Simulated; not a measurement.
A series of calculations on CH4Si and related structures

## 1. Relaxation

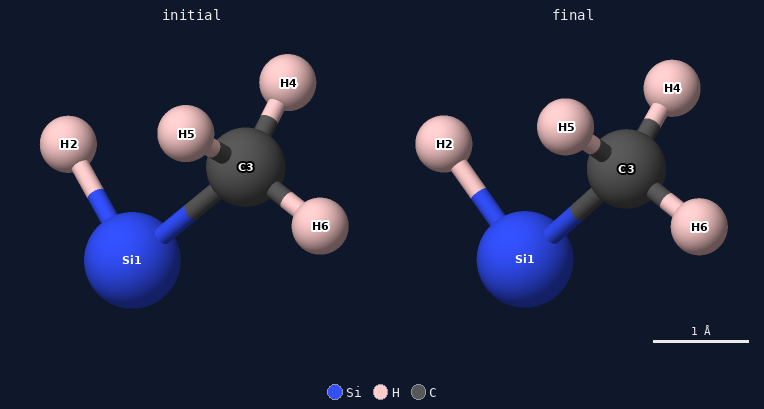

The structure of CH₄Si before (left) and after (right) a relaxation, at one scale.

The picture is a ball-and-stick view, seen from a free direction.

It is one of the separated products of a reaction.

Computed with RKS PBE0-D4/def2-TZVP.

Input
```yaml
crystal:
  periodic: [false, false, false]
  atoms:
    - {symbol: Si, position_ang: [-0.557335, 1.999353, 0.267213]}
    - {symbol: H, position_ang: [-0.429830, 1.793440, 1.775275]}
    - {symbol: C, position_ang: [-1.925042, 0.704291, 0.012604]}
    - {symbol: H, position_ang: [-1.816861, -0.218051, 0.587073]}
    - {symbol: H, position_ang: [-2.836322, 1.198105, 0.384325]}
    - {symbol: H, position_ang: [-2.098499, 0.467753, -1.038810]}
basis:
  gaussian: {orbitals: def2-TZVP}
hamiltonian: {xc: pbe0, dispersion: d4}
relax: {f_tol: 0.005, max_steps: 200}
```

Run as
```bash
dft run in.yaml --threads 4 --pin off --events-out ev --progress --plain --max-ram 9574MiB
```

Summarise the run.

Answer. The energy falls by 0.69 kJ/mol in 10 geometry steps. Largest force component: 0.12 eV/Å at the start, 0.00092 eV/Å at the end. The atom that moves furthest after the best rigid fit is Si1 (0.16 Å). By element the largest moves are Si 0.16 Å, H 0.15 Å, C 0.03 Å. Among the contacts that change: Si1–C3 1.901 → 1.893 Å, C3–H4 1.092 → 1.098 Å. Bond angles that change, for instance: Si1–C3–H4 115.7° → 109.7°, Si1–C3–H5 104.2° → 109.5°, H5–C3–H6 106.9° → 109.0°. Cost: 4.7 s on 4 threads of Arm Neoverse V2 (shared host).

## 2. Relaxation

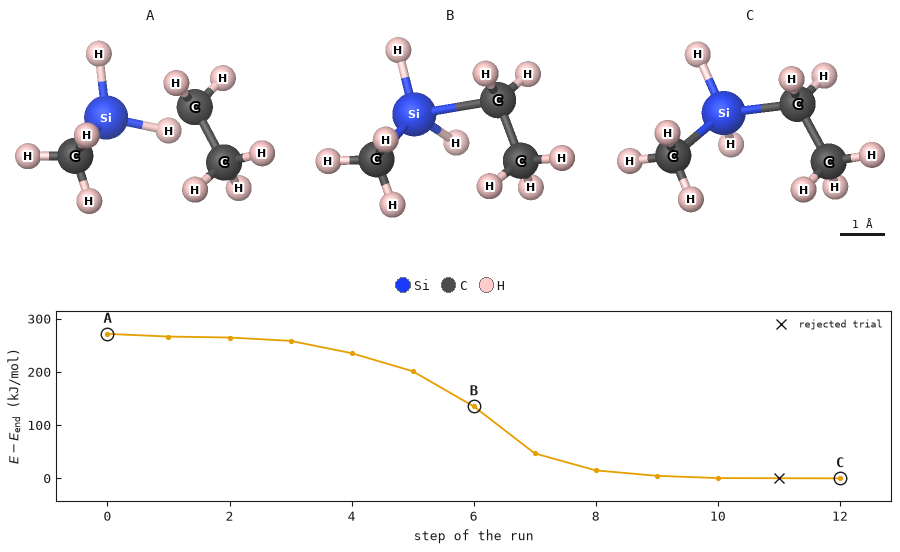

Frames of a relaxation of C3H10Si, marked on the history of the run. Style: ball-and-stick. Shown at a tilt.

All numbers below come from an electronic-structure code, RKS PBE-D4/def2-SVP.

Input
```yaml
crystal:
  periodic: [false, false, false]
  atoms:
    - {symbol: Si, position_ang: [-0.245967, 1.606671, 0.291321]}
    - {symbol: C, position_ang: [1.044748, -0.259148, 0.428286]}
    - {symbol: C, position_ang: [1.008232, -1.171345, -0.773953]}
    - {symbol: H, position_ang: [1.008803, 1.064322, -0.347029]}
    - {symbol: H, position_ang: [-0.010074, 1.795482, 1.751978]}
    - {symbol: C, position_ang: [-1.826464, 0.611651, 0.017966]}
    - {symbol: H, position_ang: [0.461417, -0.641160, 1.264790]}
    - {symbol: H, position_ang: [2.054004, -0.039118, 0.777995]}
    - {symbol: H, position_ang: [1.496640, -2.125831, -0.555463]}
    - {symbol: H, position_ang: [1.518207, -0.731848, -1.636143]}
    - {symbol: H, position_ang: [-0.017947, -1.392806, -1.075222]}
    - {symbol: H, position_ang: [-1.918636, -0.248489, 0.687618]}
    - {symbol: H, position_ang: [-2.687117, 1.266076, 0.183924]}
    - {symbol: H, position_ang: [-1.885745, 0.265542, -1.016168]}
basis:
  gaussian: {orbitals: def2-SVP}
hamiltonian: {xc: pbe, dispersion: d4}
relax: {f_tol: 0.03, max_steps: 60, escape_saddle: false}
```

Run as
```bash
dft run in.yaml --threads 4 --pin off --events-out ev --progress --plain --max-ram 9574MiB
```

> Describe the path.

The largest move after the best rigid fit is that of H4, 1.11 Å. By element the largest moves are H 1.11 Å, Si 0.55 Å, C 0.22 Å. Some distances before and after: C2–H4 1.534 → 2.784 Å, Si1–C2 2.273 → 1.901 Å, Si1–C3 3.229 → 2.882 Å, C2–C3 1.510 → 1.536 Å. Among the angles between lasting bonds that change: H4–Si1–C6 116.5° → 109.8°, H7–C2–H8 108.7° → 105.6°, C3–C2–H8 113.6° → 110.6°. After 11 accepted moves (12 points after the start) the energy has fallen by 271.7 kJ/mol. The largest force component goes from 0.54 to 0.025 eV/Å. The line search rejected the trial step at point 11 of the run, counted from 0. From step 0 to 6: H4 moves most (0.79 Å), energy −136.3 kJ/mol. From step 6 to 12: H4 moves most (0.57 Å), energy −135.4 kJ/mol.

```json
{"step": "0", "E − E(0), kJ/mol": "0.00", "largest force component, eV/Å": "0.5369", "note": ""}
{"step": "1", "E − E(0), kJ/mol": "-5.07", "largest force component, eV/Å": "0.2079", "note": ""}
{"step": "2", "E − E(0), kJ/mol": "-6.86", "largest force component, eV/Å": "0.3582", "note": ""}
{"step": "3", "E − E(0), kJ/mol": "-13.16", "largest force component, eV/Å": "1.4074", "note": ""}
{"step": "4", "E − E(0), kJ/mol": "-36.32", "largest force component, eV/Å": "2.4110", "note": ""}
{"step": "5", "E − E(0), kJ/mol": "-70.27", "largest force component, eV/Å": "3.0378", "note": ""}
{"step": "6", "E − E(0), kJ/mol": "-136.33", "largest force component, eV/Å": "3.1350", "note": ""}
{"step": "7", "E − E(0), kJ/mol": "-224.80", "largest force component, eV/Å": "2.3223", "note": ""}
{"step": "8", "E − E(0), kJ/mol": "-256.73", "largest force component, eV/Å": "1.4336", "note": ""}
{"step": "9", "E − E(0), kJ/mol": "-266.88", "largest force component, eV/Å": "0.6492", "note": ""}
{"step": "10", "E − E(0), kJ/mol": "-271.23", "largest force component, eV/Å": "0.2189", "note": ""}
{"step": "11", "E − E(0), kJ/mol": "-270.58", "largest force component, eV/Å": "0.3508", "note": "rejected"}
{"step": "12", "E − E(0), kJ/mol": "-271.71", "largest force component, eV/Å": "0.0255", "note": ""}
```

## 3. Reaction

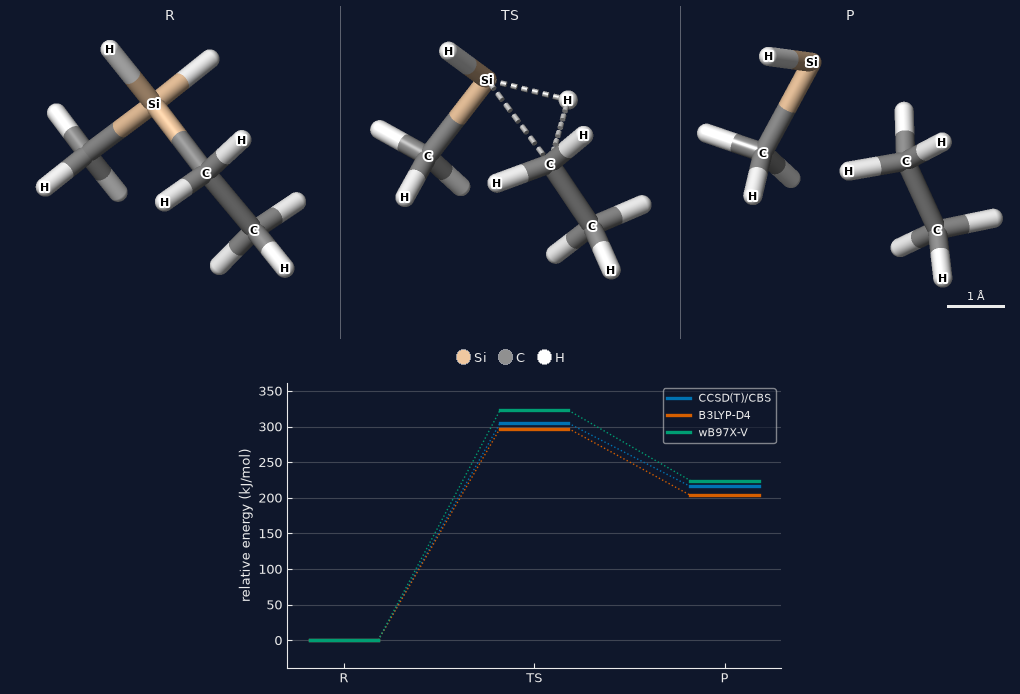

A reaction step of C₃H₁₀Si, with its energy diagram. The picture is a stick view, seen from a free direction. Dashed sticks mark bonds that form or break.

Stationary points at PBE0-D4/def2-TZVP, single-point energies with CCSD(T)/CBS, B3LYP-D4, wB97X-V (def2-TZVPP where no basis is named). The energies are electronic, without zero-point or thermal terms, and both ends are the minima reached downhill from the saddle, with any fragments still in contact. CCSD(T)/CBS stands for a frozen-core estimate: MP2 correlation extrapolated from def2-TZVPP and def2-QZVPP, CCSD(T) minus MP2 from the smaller set.

What happens, and what does it cost?

Answer. Counted by bonded pieces, R holds C₃H₁₀Si and P holds CH₄Si + C₂H₆. From R over the saddle to P, a bond forms: C–H (2.75 → 1.53 → 1.12 Å). Bonds break: C–Si (1.88 → 2.27 → 2.92 Å), H–Si (1.49 → 1.51 → 2.08 Å). The saddle has one imaginary mode, 1201i cm⁻¹. With CCSD(T)/CBS the barrier is 304.7 kJ/mol from R and 88.6 kJ/mol from P, and P lies 216.0 kJ/mol above R. By Pauling bond orders of the changing bonds the saddle lies closer to R, the lower end, against what Hammond's postulate suggests.

```tsv
level	barrier from R (kJ/mol)	barrier from P (kJ/mol)	P less R (kJ/mol)
CCSD(T)/CBS	304.7	88.6	216.0
B3LYP-D4	297.2	93.6	203.6
wB97X-V	322.8	98.5	224.2
```

Against CCSD(T)/CBS, B3LYP-D4 comes closest on the barrier from R (−7.4 kJ/mol) and wB97X-V misses most (+18.1 kJ/mol).

## 4. Path

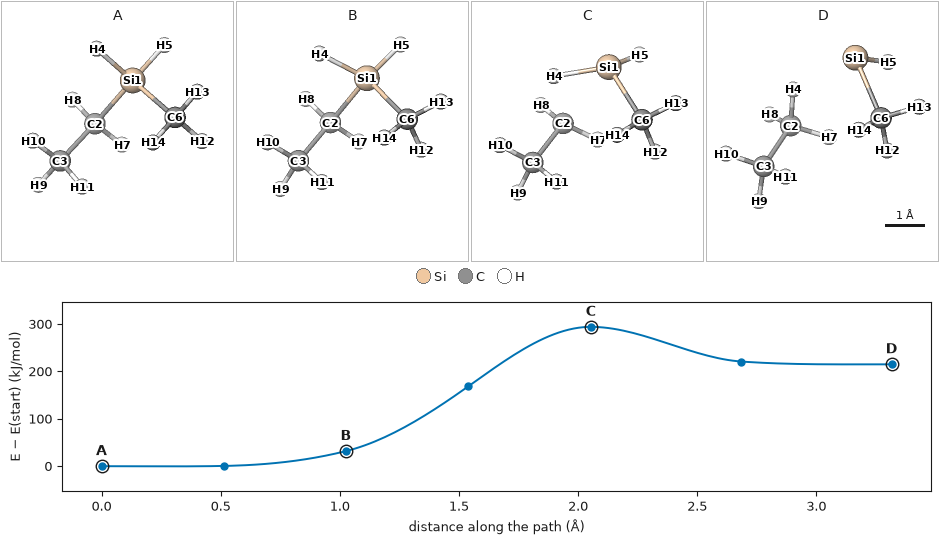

A nudged-elastic-band calculation for C$_{3}$H$_{10}$Si. Images are numbered from 0 (start) to 6 (end). Frames A to D are images 0, 2, 4, 6. Style: ball-and-stick. Shown from a free direction.

These are results of RKS PBE0-D4/def2-SVP, not measurements. Settings: 5 movable images; climbing image.

What happens along the path, and what is the barrier?

The energy climbs by 294.1 kJ/mol to image 4 and then falls by 79.1 kJ/mol, so the end point sits at +215.0 kJ/mol. Breaking: Si1–C2 (1.88 → 2.28 at the top → 2.92 Å), Si1–H4 (1.49 → 1.52 at the top → 2.08 Å). Forming: C2–H4 (2.75 → 1.53 at the top → 1.12 Å). The band converged in 10 iterations. The largest component of the band force went from 4.2 to 0.044 eV/Å. The climbing image converged on the top of the path. The largest force component is 0.27 eV/Å at the start and 0.29 eV/Å at the end; unless such forces sit on atoms held in place, that end is no minimum, and the barrier measured from it can be far off.

Cost: 93 s on 4 threads of Arm Neoverse V2, on a shared host.
